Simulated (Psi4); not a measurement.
**Energy and gradient calculation, with input and output: GaH2O2F**

The run: energy and gradient calculation of GaH2O2F, multiplicity 3, SMILES [OH][Ga]([OH])[F]. Method and program: revPBE/6-31G*, UKS (Psi4 1.11).

The run did not end well. The geometry is that of the parent species in another charge or spin state. The geometry comes from this level: PBE0-D4/def2-TZVP.

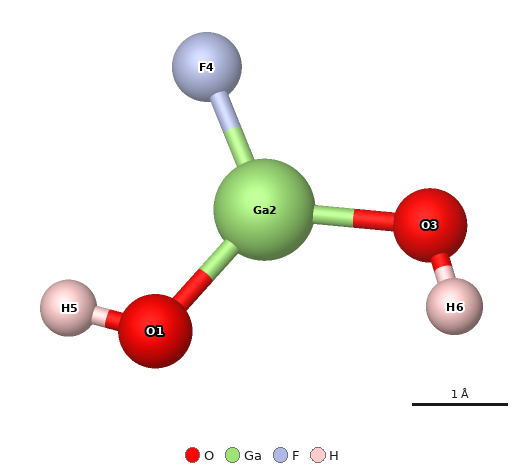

Fig. 1: The input geometry (ball-and-stick view, seen at a tilt; atoms are numbered from 1 in the order of the input). Sticks mark near contacts.

### Input (job.py)
```python
import psi4

psi4.set_memory(2200000000)
psi4.set_num_threads(1)
psi4.core.set_output_file('run.log', False)

geom = psi4.geometry("""
0 3
O     -0.297200     1.351000    -0.574800
Ga    -0.068200    -0.342400    -0.117600
O      0.794400    -0.842300     1.335300
F     -0.722600    -1.588800    -1.144800
H     -0.788800     1.459000    -1.392800
H      1.124200    -0.100400     1.848500
symmetry c1
no_reorient
no_com
""")

options = {'reference': 'uks', 'puream': True, 'e_convergence': 1e-09, 'd_convergence': 1e-06, 'scf_type': 'pk', 'dft_radial_points': 99, 'dft_spherical_points': 590, 'maxiter': 150, 'level_shift': 0.3, 'level_shift_cutoff': 1e-09}
psi4.set_options(options)

result, w = psi4.gradient("revpbe/6-31G*", return_wfn=True)
print('gradient / Eh bohr^-1')
print(result.np.round(6))
print(f'energy = {w.energy():.10f} Eh')
for k, v in sorted(psi4.core.scalar_variables().items()):
    print(f'{k:45s} {v:18.10f}')
```

Hardware: 1 thread of AMD EPYC (Zen 3), 32 GiB of memory available, shared host.

Run as:
```bash
python job.py
```

### The program's output
```
gradient() will perform analytic gradient computation.

   => Loading Basis Set <=

    Name: 6-31G*
    Role: ORBITAL
    Keyword: BASIS

         ---------------------------------------------------------
                                   SCF
                              UKS Reference
                        1 Threads,   2098 MiB Core
         ---------------------------------------------------------

  ==> Geometry <==

    Molecular point group: c1
    Full point group: C1

    Geometry (in Angstrom), charge = 0, multiplicity = 3:

       Center              X                  Y                   Z               Mass
    ------------   -----------------  -----------------  -----------------  -----------------
         O           -0.297200000000     1.351000000000    -0.574800000000    15.994914619570
         GA          -0.068200000000    -0.342400000000    -0.117600000000    68.925573500000
         O            0.794400000000    -0.842300000000     1.335300000000    15.994914619570
         F           -0.722600000000    -1.588800000000    -1.144800000000    18.998403162730
         H           -0.788800000000     1.459000000000    -1.392800000000     1.007825032230
         H            1.124200000000    -0.100400000000     1.848500000000     1.007825032230

  Running in c1 symmetry.

  Rotational constants: A =      0.19738  B =      0.16520  C =      0.08994 [cm^-1]
  Rotational constants: A =   5917.33688  B =   4952.63548  C =   2696.39785 [MHz]
  Nuclear repulsion =  297.914371308642558

  Charge       = 0
  Multiplicity = 3
  Electrons    = 58
  Nalpha       = 30
  Nbeta        = 28

  ==> Algorithm <==

  SCF Algorithm Type is PK.
  DIIS enabled.
  MOM disabled.
  Fractional occupation disabled.
  Guess Type is SAD.
  Energy threshold   = 1.00e-09
  Density threshold  = 1.00e-06
  Integral threshold = 1.00e-12

  ==> Primary Basis <==

  Basis Set: 6-31G*
    Blend: 6-31G*
    Number of shells: 34
    Number of basis functions: 78
    Number of Cartesian functions: 84
    Spherical Harmonics?: true
    Max angular momentum: 2

  ==> DFT Potential <==

   => LibXC <=

    Version 7.1.2

   => Composite Functional: REVPBE <=

    revPBE GGA Exchange-Correlation Functional

    Deriv               =              1
    GGA                 =           TRUE
    Meta                =          FALSE

    Exchange Hybrid     =          FALSE
    MP2 Hybrid          =          FALSE

   => Exchange Functionals <=

    1.0000   XC_GGA_X_PBE_R

   => Correlation Functionals <=

    1.0000     XC_GGA_C_PBE

   => LibXC Density Thresholds  <==

    XC_GGA_C_PBE:  1.00E-12
    XC_GGA_X_PBE_R:  1.00E-15

   => Molecular Quadrature <=

    Radial Scheme          =       TREUTLER
    Pruning Scheme         =           NONE
    Nuclear Scheme         =       TREUTLER

    Blocking Scheme        =         OCTREE
    BS radius alpha        =              1
    Pruning alpha          =              1
    Radial Points          =             99
    Spherical Points       =            590
    Total Points           =         337326
    Total Blocks           =           2473
    Max Points             =            256
    Max Functions          =             76
    Weights Tolerance      =       1.00E-15

  ==> Integral Setup <==

  Using in-core PK algorithm.
   Calculation information:
      Number of atoms:                   6
      Number of AO shells:              34
      Number of primitives:             96
      Number of atomic orbitals:        84
      Number of basis functions:        78

      Integral cutoff                 1.00e-12
      Number of threads:                 1

  Performing in-core PK
  Using 9495642 doubles for integral storage.
  We computed 157840 shell quartets total.
  Whereas there are 177310 unique shell quartets.

  ==> DiskJK: Disk-Based J/K Matrices <==

    J tasked:                  Yes
    K tasked:                   No
    wK tasked:                  No
    Memory [MiB]:             1018
    Schwarz Cutoff:          1E-12

  Cached 100.0% of DFT collocation blocks in 0.542 [GiB].

  Minimum eigenvalue in the overlap matrix is 1.7816309202E-02.
  Reciprocal condition number of the overlap matrix is 4.7408145508E-03.
    Using symmetric orthogonalization.

  ==> Pre-Iterations <==

  SCF Guess: Superposition of Atomic Densities via on-the-fly atomic UHF (no occupation information).

   -------------------------
    Irrep   Nso     Nmo
   -------------------------
     A         78      78
   -------------------------
    Total      78      78
   -------------------------

  ==> Iterations <==

                        Total Energy        Delta E     RMS |[F,P]|

   @UKS iter SAD: -2172.56996091707015   -2.17257e+03   0.00000e+00
   @UKS iter   1: -2173.39445327968633   -8.24492e-01   4.09597e-02 DIIS/ADIIS/SHIFT
   @UKS iter   2: -2137.11815327624890    3.62763e+01   1.16750e-01 ADIIS/SHIFT
   @UKS iter   3: -2168.61828009964393   -3.15001e+01   7.44978e-02 DIIS/ADIIS/SHIFT
   @UKS iter   4: -2174.64474239608853   -6.02646e+00   2.53698e-02 DIIS/ADIIS/SHIFT
   @UKS iter   5: -2175.64253042953260   -9.97788e-01   4.34903e-03 DIIS/ADIIS/SHIFT
   @UKS iter   6: -2175.70528862374294   -6.27582e-02   1.40767e-03 DIIS/ADIIS/SHIFT
   @UKS iter   7: -2175.71534049820093   -1.00519e-02   1.07932e-03 DIIS/ADIIS/SHIFT
   @UKS iter   8: -2175.72004288290736   -4.70238e-03   5.37684e-04 DIIS/ADIIS/SHIFT
   @UKS iter   9: -2175.72183899093898   -1.79611e-03   1.95971e-04 DIIS/ADIIS/SHIFT
[... 131 lines of further cycles ...]
   @UKS iter 141: -2175.72328735723113   -1.77115e-08   2.24524e-06 DIIS/SHIFT
   @UKS iter 142: -2175.72328737527960   -1.80485e-08   1.75831e-06 DIIS/SHIFT
   @UKS iter 143: -2175.72328738828173   -1.30021e-08   1.65014e-06 DIIS/SHIFT
   @UKS iter 144: -2175.72328739894283   -1.06611e-08   1.68685e-06 DIIS/SHIFT
   @UKS iter 145: -2175.72328740571129   -6.76846e-09   2.03356e-06 DIIS/SHIFT
   @UKS iter 146: -2175.72328741317278   -7.46149e-09   2.23161e-06 DIIS/SHIFT
   @UKS iter 147: -2175.72328741776118   -4.58840e-09   2.59702e-06 DIIS/SHIFT
   @UKS iter 148: -2175.72328742802074   -1.02596e-08   2.52561e-06 DIIS/SHIFT
   @UKS iter 149: -2175.72328744644028   -1.84195e-08   1.87719e-06 DIIS/SHIFT
   @UKS iter 150: -2175.72328745757704   -1.11368e-08   1.85489e-06 DIIS/SHIFT

PsiException: Could not converge SCF iterations in 150 iterations.

  Failed to converge.
```

### Outcome

- outcome: not converged
- wall time: 3.3 min
- peak memory: 0.86 GiB

### What went wrong

The run did not converge: “psi4.driver.p4util.exceptions.SCFConvergenceError: Could not converge SCF iterations in 150 iterations.” Its last values are not results. Further notes kept with the run: occupations held by overlap or a lasting level shift; may not be the lowest state.
